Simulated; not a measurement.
# B3Pt: structure types compared, part 3 of 3

2 trial structures of B3Pt are relaxed, then compared.

DFT PBE, scalar-relativistic, plane waves, PAW.

**8. Ranking**

This closing draws on all 3 parts. Changes of volume or cell count from the first structure of part 1.

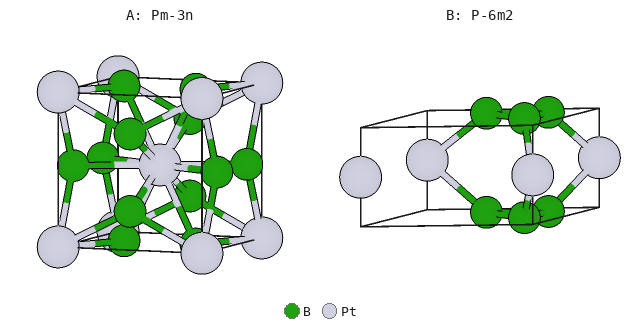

The relaxed structures, one cell each, at one scale.

Formation energies count from the elements, computed with the same settings in runs not shown here.

Rows marked E are candidates relaxed earlier by the same steps.

| candidate | start | space group at the end | atoms | volume (Å³/atom) | energy above the lowest (meV/atom) | gap on the mesh (eV) | formation energy (eV/atom) |
| --- | --- | --- | --- | --- | --- | --- | --- |
| B | random cell with space group P3m1 (No. 156) | P-6m2 | 4 | 12.47 | 0.0 | 0.00 | +0.621 |
| A | A15 type (Pm-3n, No. 223) | Pm-3n | 8 | 9.07 | 383.4 | 0.00 | +1.005 |
| E1 | BiF3 (D0_3) type (Fm-3m, No. 225) | Fm-3m | 4 | 9.21 | 771.7 | 0.00 | +1.393 |
| E2 | Cu3Au (L1_2) type (Pm-3m, No. 221) | Pm-3m | 4 | 9.10 | 771.8 | 0.00 | +1.393 |

B (P-6m2) is lowest, 383 meV/atom under A. The ranking holds among these candidates alone. Candidate B ended in another space group than at the start: P3m1 to P-6m2. The lowest formation energy here, +0.62 eV/atom, is positive, so the elements lie lower than the structures tried; another structure of the compound can lie lower. The runs treat Pt without spin-orbit coupling.

Timing: 7 timed runs behind this (inputs of 4 to 8 atoms) needed 1.7 s to 1.7 min of wall time each (median 36 s), on one thread of Arm Neoverse V1. For example: PBE single point (8 atoms), 1.7 s; PBE cell relaxation (5 runs, 4 to 8 atoms), 14 s to 1.7 min each. Each time covers all that its run computed. The hosts were shared with other jobs. The program was a development build.
